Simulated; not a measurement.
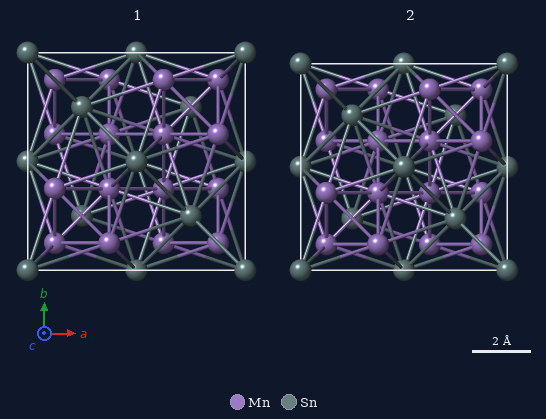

Two geometries of crystalline Mn2Sn (built on the cubic Laves (C15) type) (coarse preliminary run), drawn at one scale. One is the start of a relaxation, the other its converged end. The picture is a ball-and-stick view of the conventional cell (4 times the calculation's cell), seen along the c axis. Lengths and directions refer to the drawn axes.

Theory: DFT r2SCAN, scalar-relativistic, plane waves, PAW. Set-up: plane-wave cutoff 500 eV; k-point mesh 4 × 4 × 4; occupations gaussian; smearing width 0.1 eV; collinear spin; cell and atoms relaxed; force threshold 0.04 eV/Å; at most 70 steps.

**Which geometry has the lower energy?**

Structure 1 is the relaxed one. Case: cubic Laves (C15) type (Fd-3m, No. 227). The energy falls by 131 meV per atom in 2 accepted moves (3 points after the start). All forces vanish by symmetry, so only the cell relaxes. The pressure goes from 18.62 to 0.31 GPa. At 1 point the geometry stayed and the basis and grid were re-selected for the new cell (energy shift of 1.7 meV per atom at most each time). No atom moves by more than 0.005 Å relative to the cell. The drawn cell changes as follows: a = b = c 7.163 → 7.544 Å (+5.3 %); the volume changes by +16.9 %. Near-neighbour distances that change, for instance: Sn–Sn 3.102 → 3.267 Å, Mn–Sn 2.969 → 3.128 Å, Mn–Mn 2.532 → 2.667 Å. The space group stays Fd-3m (No. 227). Cost: 76 s on 1 thread of Arm Neoverse V2 (shared host), peak memory 0.74 GiB.
